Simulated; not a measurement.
# NbSnH2: what a guessed cell relaxes into

Where does this trial cell of NbSnH2 go when cell and atoms are let free?

Method: DFT PBE, scalar-relativistic, plane waves, PAW.

## (1) The structure to begin with

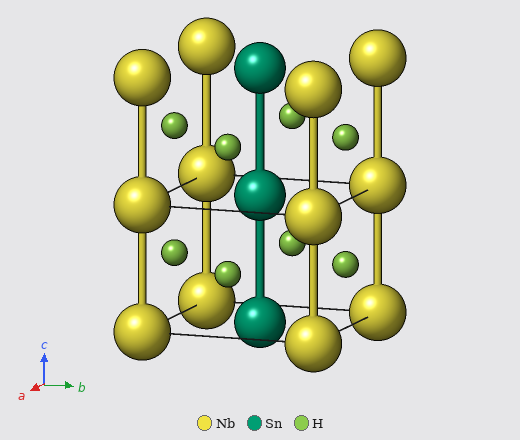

The starting structure, seen slightly off an axis (niobium yellow, tin teal, hydrogen green). 1×1×2 cells are drawn. Atoms on the faces are drawn again on the opposite ones.

Coordinates:

```
Nb Sn H
1.0
     4.10583    0.00000    0.00000
     0.00000    4.10583    0.00000
     0.00000    0.00000    2.90326
Nb Sn H
1 1 2
Direct
  0.00000 0.00000 0.00000
  0.50000 0.50000 0.00000
  0.50000 0.00000 0.50000
  0.00000 0.50000 0.50000
```

A structure generator made this guess: ordered mixture on the cation sites of caesium chloride (P4/mmm, No. 123). The dimensions are guesses.

## (2) The guess as it stands, on a coarse mesh

Contents of input.yaml:

```yaml
crystal:
  lattice:
    - [4.10582529, 0.0, 0.0]
    - [0.0, 4.10582529, 0.0]
    - [0.0, 0.0, 2.90325691]
  atoms:
    - { symbol: Nb, position: [0.0, 0.0, 0.0] }
    - { symbol: Sn, position: [0.5, 0.5, 0.0] }
    - { symbol: H, position: [0.5, 0.0, 0.5] }
    - { symbol: H, position: [0.0, 0.5, 0.5] }
basis:
  ecutwfc: 420
kpoints:
  mp_grid: { grid: [4, 4, 6] }
hamiltonian:
  xc: pbe
scf:
  occupations: { method: gaussian, width: 0.1 }
  lower_state_search: "off"
output:
  forces: true
  stress: true
  eigenvalues: true
```

Launch:

```
$ dft run input.yaml --threads 1 --pin off --max-ram 2560MiB --backend cpu --events-out ev --progress --plain --runs-dir out
```

Output (excerpt; [...] marks lines left out):

```text
Warning: RAYON_NUM_THREADS=1 ignored (pool sized by the plan → 1); use --threads N
[...]
Pseudopotentials: kind: paw
Pseudopotential: Nb, paw, valence charge 13, recommended cutoff 420 eV (normal), Nb.paw
Pseudopotential: Sn, paw, valence charge 14, recommended cutoff 420 eV (normal), Sn.paw
Pseudopotential: H, paw, valence charge 1, recommended cutoff 420 eV (normal), H.paw
Functional definition: PBE
[...]
Crystal: 4 atoms, lattice volume = 48.943 Å³
Basis set: ecut = 420 eV, 961 PW (Γ), exchange–correlation on 60×60×40 points (8 copies of the dense FFT grid, shifted against one another)
Bands: 19, of which v1, the nominal top of the filled ones, is band 15 counted from 1 (14 counted from 0)
Symmetry: 16 space group operations
Space group: P4/mmm (ITA 123), of the structure as read, at distance tolerance 3.7e-5 Å
k-points: 24 of 96
[...]
SCF iter   1: F=—  HF=-10605.265442 eV  |F-HF|=—  |Δ(HF+E_count)|=         —  Δρ=5.89e-3  dr2=3.28e-2  ethr=1.77e-3  ⟨swp⟩=5.8  Hψ=2351  notcnv=0
[...]
SCF iter   7: F=-10605.261423 eV  HF=-10605.261423 eV  |F-HF|=1.64e-10  |Δ(HF+E_count)|=   3.63e-9  Δρ=2.73e-6  dr2=2.74e-9  ethr=3.45e-10  ⟨swp⟩=4.0  Hψ=1372  notcnv=0
[...]
SCF converged after 7 iterations
Free energy (F): -10605.261423 eV
[...]
E sigma→0 (E₀):  -10605.253245 eV
Entropy (-TS):   -0.016355 eV (-4.089 meV/atom)
Fermi energy:    13.582643 eV
[...]
--- Forces (eV/Å), atoms counted from 1 ---
  atom   1  Nb     0.00000000     0.00000000     0.00000000
  atom   2  Sn     0.00000000     0.00000000     0.00000000
  atom   3  H      0.00000000     0.00000000     0.00000000
  atom   4  H      0.00000000    -0.00000000     0.00000000
[...]
--- Stress (GPa, compression-positive) ---
       -4.462729       0.000000       0.000000
        0.000000      -4.462729       0.000000
        0.000000       0.000000       9.104318
  P = ⅓ Tr σ = 0.0596 GPa (0.596 kbar)
--- Band table (eV; the first three rows and the last of 24) ---
  k-point 0: bands = ["-41.8407", "-17.9999", "-17.9999", "-17.3257", "-8.3091", "-7.9347", "-7.8967", "-7.8377", "-7.8377", "1.9461", "8.3066", "10.5777", "12.4748", "12.4748", "13.2253", "14.3548", "15.7296", "15.7296", "17.1419"]
[...]
```

It took 5 s on 1 thread of Intel Xeon at 2.50GHz (Skylake/Cascade Lake), shared host; peak memory 0.34 GiB.

The probe gives pressure 0.1 GPa, largest force 0.00 eV/Å, gap on this mesh none (metal). The relaxation goes to the converged mesh at once.

## (3) Spin check on a coarse mesh

input.yaml, as its differences from that of step 2:

```diff
@@ -6,3 +6,3 @@
   atoms:
-    - { symbol: Nb, position: [0.0, 0.0, 0.0] }
+    - { symbol: Nb, position: [0.0, 0.0, 0.0], spin: 1.0 }
     - { symbol: Sn, position: [0.5, 0.5, 0.0] }
@@ -23 +23,4 @@
   eigenvalues: true
+  populations: true
+magnetization:
+  spin_polarized: true
```

Launch:

```
$ dft run input.yaml --threads 1 --pin off --max-ram 2560MiB --backend cpu --events-out ev --progress --plain --runs-dir out
```

Output (excerpt; [...] marks lines left out):

```text
[...]
SCF converged after 18 iterations
Magnetization: -0.0000 μB (14.5000 up, 14.5000 down)
Absolute magnetization: 0.0000 μB (∫|ρ↑−ρ↓|, with the PAW one-centre terms)
Spin contamination: 0.0000 ħ² per cell (⟨S²⟩ above its minimum at these occupations)
Per-site moments (μB) at R_I (Å): [(-3.261689656249844e-6, 1.0371463718728882), (-9.763582412416697e-8, 1.0371463718728882), (-3.652599411104491e-8, 1.0371463718728882), (-3.652599409692808e-8, 1.0371463718728882)]
Free energy (F): -10605.261423 eV
[...]
E sigma→0 (E₀):  -10605.253245 eV
Entropy (-TS):   -0.016354 eV (-4.089 meV/atom)
Fermi energy:    13.582637 eV
[...]
--- Forces (eV/Å), atoms counted from 1 ---
  atom   1  Nb     0.00000000     0.00000000     0.00000000
  atom   2  Sn     0.00000000    -0.00000000     0.00000000
  atom   3  H      0.00000000    -0.00000000     0.00000000
  atom   4  H      0.00000000     0.00000000     0.00000000
[...]
--- Stress (GPa, compression-positive) ---
       -4.462723       0.000000       0.000000
        0.000000      -4.462723       0.000000
        0.000000       0.000000       9.104258
  P = ⅓ Tr σ = 0.0596 GPa (0.596 kbar)
--- Band table (eV; the first three rows and the last of 48) ---
  k-point 0 ↑: bands = ["-41.8407", "-17.9999", "-17.9999", "-17.3257", "-8.3091", "-7.9347", "-7.8967", "-7.8377", "-7.8377", "1.9461", "8.3066", "10.5777", "12.4748", "12.4748", "13.2253", "14.3548", "15.7296", "15.7296", "17.1419"]
[...]
--- Löwdin populations: 4 sites ---
  site symbol       q [e]    m [muB]
     0     Nb     12.8954    -0.0000
     1     Sn     13.9203    -0.0000
     2      H      1.0285     0.0000
     3      H      1.0285     0.0000
  spilling = 0.004391 (of n_electrons = 29.000000)
```

Run time: 18 s. Hardware: 1 thread of Intel Xeon at 2.50GHz (Skylake/Cascade Lake), shared host; peak memory 0.35 GiB.

Per atom:

| atom | Löwdin electrons |
| --- | --- |
| Nb1 | 12.90 |
| Sn2 | 13.92 |
| H3 | 1.03 |
| H4 | 1.03 |

The same cell is solved with trial moments on Nb. The largest site moment that stays is 0.00 μB and the cell's total 0.00 μB. The workflow keeps spin only above 0.25 μB on a site, so the next run goes without spin.

(Part 1 of 2 ends here.)
